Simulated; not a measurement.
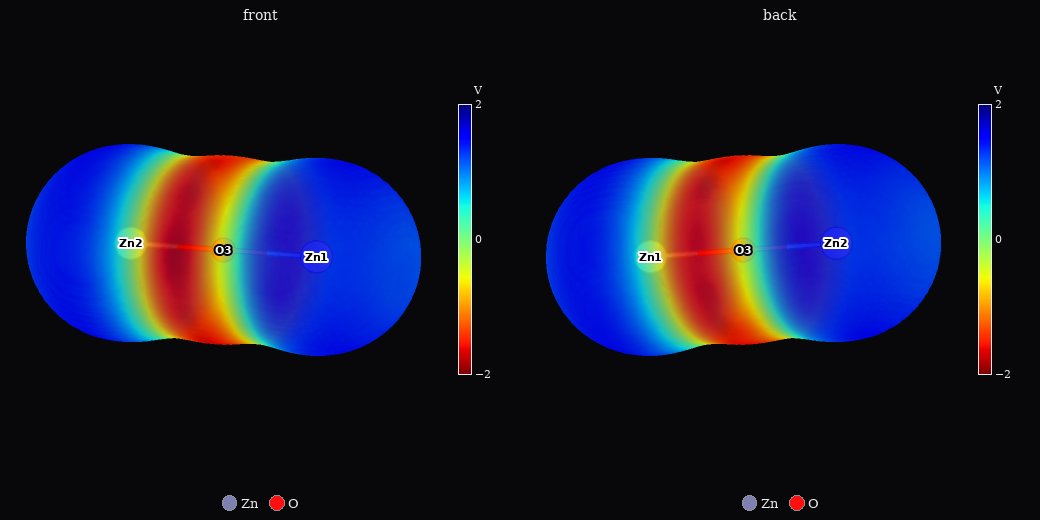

Figure. OZn2. The electrostatic potential painted on the density surface at 0.004 e/bohr³, seen from the front and from behind; red is negative and blue positive.

Geometry: PBE-D4/def2-TZVP.

All numbers below come from RKS PBE0-D4/def2-TZVP.

Question: Describe the electrostatic potential map.

Answer: The most negative region (about −1.7 V) lies over O3, the most positive (about +1.5 V) over Zn1 and Zn2. O3 is a likely acceptor of a hydrogen bond.

The PBE0-D4/def2-TZVP single point behind this (3 atoms in its input) took 2.1 s of wall time on 4 threads of Arm Neoverse V1. The host was shared, and the program was a development build.
